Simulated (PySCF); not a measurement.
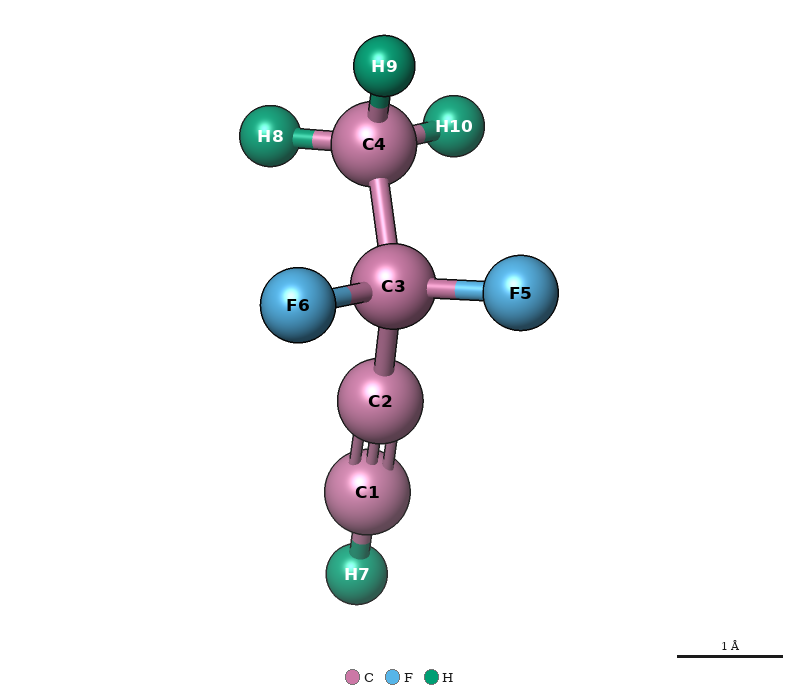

The computed structure is the end point of a PBE0-D3(BJ)/def2-SVP optimisation. No frequency run is at hand to confirm it as a minimum.

Describe the coordination of atom 3.

C3 has 4 neighbours (C2 at 1.47, C4 at 1.51, F5 at 1.36, F6 at 1.36 Å); the arrangement is tetrahedral.

Describe the coordination of atom 4.

C4 has 4 neighbours (C3 at 1.51, H8 at 1.10, H9 at 1.10, H10 at 1.10 Å); the arrangement is tetrahedral.

Describe the coordination of atom 1.

C1 has 2 neighbours (C2 at 1.21, H7 at 1.08 Å); the arrangement is linear.

How are the neighbours of atom 2 arranged?

C2 has 2 neighbours (C1 at 1.21, C3 at 1.47 Å); the arrangement is linear.

The PBE0-D3(BJ)/def2-SVP geometry optimisation behind this (10 atoms in its input) needed 39 s on one thread (processor not recorded).
